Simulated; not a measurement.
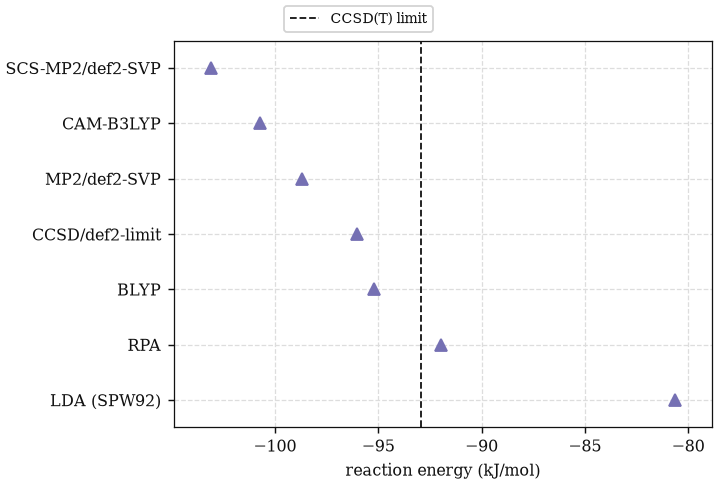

Electronic reaction energy of CH₆B₂S (BCBS) + BH₃O (BO) → B₂H₄O (BOB) + CH₅BS (CBS) (SMILES in brackets) at several levels (functionals in def2-TZVPP unless a basis is named), isolated molecules at PBE0-D4 triple-zeta geometries, minima by their frequencies, no zero-point or thermal terms. The line is frozen-core CCSD(T) at the basis limit (MP2 extrapolated from triple and quadruple zeta, plus CCSD(T) less MP2 in a smaller set). RPA holds a correlation term that converges slowly with the basis, so part of the distance to the limit is basis error. The distance of SCS-MP2/def2-SVP and MP2/def2-SVP to the limit includes basis error.

Q: What range do the values span, the line included?

A: From −103.1 kJ/mol (SCS-MP2/def2-SVP) to −80.6 kJ/mol (LDA (SPW92)).

Q: Give the values.

A:
```csv
level,kJ/mol,less CCSD(T) limit
SCS-MP2/def2-SVP,−103.1,−10.2
CAM-B3LYP,−100.7,−7.8
MP2/def2-SVP,−98.7,−5.7
CCSD/def2-limit,−96.0,−3.1
BLYP,−95.2,−2.3
RPA,−91.9,1.0
LDA (SPW92),−80.6,12.3
CCSD(T) limit,−93.0,0.0
```

Note: one conformer of each flexible molecule.
